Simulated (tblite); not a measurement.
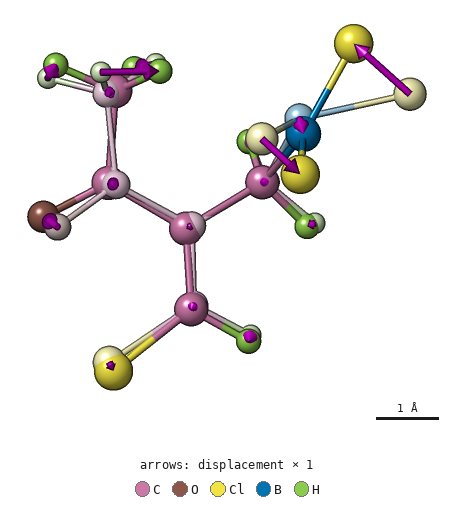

This is a relaxation of C₅H₆BCl₃O. The starting structure is drawn faded, the final one solid; purple arrows show the displacements, at their true length. The two geometries are superimposed by the best rigid fit.

A ball-and-stick model, seen face on.

Computed with GFN2-xTB geometry optimisation, gas phase in tblite. 

### What happened in the run?

The energy falls by 1.369 eV in 108 geometry steps. The largest move after the best rigid fit is that of a Cl atom, 1.24 Å. By element the largest moves are Cl 1.24 Å, H 1.06 Å, O 0.56 Å, B 0.35 Å, C 0.25 Å. Among the contacts that change: Cl–O 2.379 → 2.803 Å, B–Cl 1.868 → 1.716 Å, C–Cl 1.766 → 1.697 Å, C–H 1.137 → 1.087 Å. Bond angles that change, for instance: Cl–C–H 120.9° → 113.2°, H–C–H 115.2° → 108.3°, C–B–Cl 113.2° → 120.0°. Groups turn about C–C by about 55°. The run took 1.2 s on 1 thread of Arm Neoverse V1, with other jobs on the host.
